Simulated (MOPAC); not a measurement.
# Optimise calculation of CuNH3F

The run: optimise calculation of CuNH3F (Cu(NH3)F), SMILES [NH3]->[Cu][F]. Method and program: PM6-D3H4X, closed shell, dispersion D3H4X, COSMO solvent dichloromethane (MOPAC 23.2.5).

The run did not end well. The geometry comes from this level: GFN2-xTB.

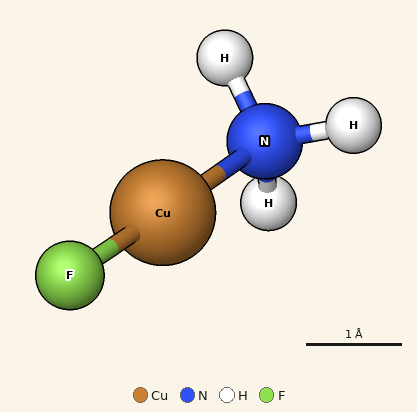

Figure 1. The structure as given in the input (ball-and-stick view, seen at a tilt). Sticks mark near contacts.

**Outcome**

```csv
quantity,value
outcome,not converged
basis functions,20
hardware,"1 thread of Arm Neoverse N1, 98 GiB of memory available, shared host"
peak memory,0.12 GiB
```

**What went wrong**

Some settings of this run were drawn to be unusual or wrong. The run did not converge. Its last values are not results. Notes on the run: THE SCF CALCULATION FAILED; UNABLE TO ACHIEVE SELF-CONSISTENCE; A FAILURE HAS OCCURRED, TREAT RESULTS WITH CAUTION!!.

**Input file (cufh3n.mop)**
```
PM6-D3H4X ITRY=6 GNORM=0.05 PL CHARGE=0 CYCLES=30 LBFGS EPS=8.93 SINGLET AUX(PRECISION=6) T=10M THREADS=1
CuFH3N

Cu    -0.013280 1     0.006460 1    -1.144820 1
N      0.001200 1    -0.001310 1     0.749820 1
H     -0.406220 1     0.864570 1     1.090040 1
H      0.964500 1    -0.078860 1     1.063600 1
H     -0.539400 1    -0.794880 1     1.082210 1
F     -0.006800 1     0.004020 1    -2.840840 1
```

Launch command:
```bash
mopac cufh3n.mop
```

**Log**
```
MOPAC v23.2.5
PM6-D3H4X CALCULATION RESULTS

 *  PM6-D3H4   - CORRECT DISPERSION AND HYDROGEN BOND TERMS USING THE D3H4 METHOD
 *  SINGLET    - SPIN STATE DEFINED AS A SINGLET
 *
 *
 *
 *                 CHARGE ON SYSTEM = 0
 *
 *
 *
 *  EPS=8.93   - USE COSMO IMPLICIT SOLVATION MODEL
 *  LBFGS      - USE THE LBFGS GEOMETRY OPTIMIZER
 *  THREADS=1  - MULTI-THREADING NOT USED
 *  CYCLES=    - DO A MAXIMUM OF 30 STEPS
 *  GNORM      - EXIT WHEN GRADIENT NORM DROPS BELOW 0.050
 *  ITRY=      - DO A MAXIMUM OF     6 ITERATIONS FOR SCF
 *  AUX        - OUTPUT AUXILIARY INFORMATION
 *  PL         - MONITOR CONVERGENCE IN DENSITY MATRIX
PM6-D3H4X ITRY=6 GNORM=0.05 PL CHARGE=0 CYCLES=30 LBFGS EPS=8.93 SINGLET AUX(PRECISION=6) T=10M THREADS=1
 CuFH3N

   ATOM   CHEMICAL          X               Y               Z
  NUMBER   SYMBOL      (ANGSTROMS)     (ANGSTROMS)     (ANGSTROMS)

     1      Cu         -0.01328000  *   0.00646000  *  -1.14482000  *
     2       N          0.00120000  *  -0.00131000  *   0.74982000  *
     3       H         -0.40622000  *   0.86457000  *   1.09004000  *
     4       H          0.96450000  *  -0.07886000  *   1.06360000  *
     5       H         -0.53940000  *  -0.79488000  *   1.08221000  *
     6       F         -0.00680000  *   0.00402000  *  -2.84084000  *

          CARTESIAN COORDINATES

    NO.       ATOM           X           Y           Z

     1        Cu         -0.0133      0.0065     -1.1448
     2         N          0.0012     -0.0013      0.7498
     3         H         -0.4062      0.8646      1.0900
     4         H          0.9645     -0.0789      1.0636
     5         H         -0.5394     -0.7949      1.0822
     6         F         -0.0068      0.0040     -2.8408

           Empirical Formula: H3 N Cu F  =     6 atoms

      MOLECULAR POINT GROUP   :   C3v

 SINGLET STATE CALCULATION

      RHF CALCULATION, NO. OF DOUBLY OCCUPIED LEVELS = 13

          Geometry optimization using L-BFGS

 ALL CONVERGERS ARE NOW FORCED ON
 SHIFT=10, PULAY ON, CAMP-KING ON
 AND ITERATION COUNTER RESET

 ITERATION   1 PLS= 0.100E+01 0.000E+00 ENERGY     2029.575940 DELTAE 1929.5759402
 ITERATION   2 PLS= 0.112E+01 0.000E+00 ENERGY       52.234150 DELTAE-1977.3417900
 ITERATION   3 PLS= 0.217E+00 0.000E+00 ENERGY        7.359055 DELTAE  -44.8750950
 ITERATION   4 PLS= 0.797E-01 0.000E+00 ENERGY      -13.703075 DELTAE  -21.0621305
 ITERATION   5 PLS= 0.273E-01 0.000E+00 ENERGY       -7.893493 DELTAE    5.8095820

          """""""""""""UNABLE TO ACHIEVE SELF-CONSISTENCE

          DELTAE=   0.5810E+01     DELTAP=   0.1768E-01

 -------------------------------------------------------------------------------
 PM6-D3H4X ITRY=6 GNORM=0.05 PL CHARGE=0 CYCLES=30 LBFGS EPS=8.93 SINGLET AUX(PRECISION=6) T=10M THREADS=1
 CuFH3N

     A FAILURE HAS OCCURRED, TREAT RESULTS WITH CAUTION!!
      ++++----**** FAILED TO ACHIEVE SCF. ****----++++

                              PM6-D3H4X CALCULATION

 FOR SOME REASON THE SCF CALCULATION FAILED.

 THE RESULTS WOULD BE MEANINGLESS, SO WILL NOT BE PRINTED.
 TRY TO FIND THE REASON FOR THE FAILURE BY USING 'PL'.

 CHECK YOUR GEOMETRY AND ALSO TRY USING SHIFT OR PULAY.

 CLOSED-SHELL ORGANIC MOLECULES SHOULD HAVE GOOD SCF CONVERGENCE,
 CHECK THEIR TOTAL CHARGE WITH THE 'LEWIS' KEYWORD,
 AND CHECK THEIR PROTONATION WITH THE 'ADD-H' KEYWORD.

   ATOM   CHEMICAL          X               Y               Z
  NUMBER   SYMBOL      (ANGSTROMS)     (ANGSTROMS)     (ANGSTROMS)

     1      Cu         -0.01328000  *   0.00646000  *  -1.14482000  *
     2       N          0.00120000  *  -0.00131000  *   0.74982000  *
     3       H         -0.40622000  *   0.86457000  *   1.09004000  *
     4       H          0.96450000  *  -0.07886000  *   1.06360000  *
     5       H         -0.53940000  *  -0.79488000  *   1.08221000  *
     6       F         -0.00680000  *   0.00402000  *  -2.84084000  *

          THE SCF CALCULATION FAILED.

          UNABLE TO ACHIEVE SELF-CONSISTENCE

 *                                                                            *
 *     Error and normal termination messages reported in this calculation     *
 *                                                                            *
 * THE SCF CALCULATION FAILED.                                                *
 * UNABLE TO ACHIEVE SELF-CONSISTENCE                                         *
 * JOB ENDED NORMALLY                                                         *
 *                                                                            *

 TOTAL JOB TIME:             0.02 SECONDS

 == MOPAC DONE ==
```
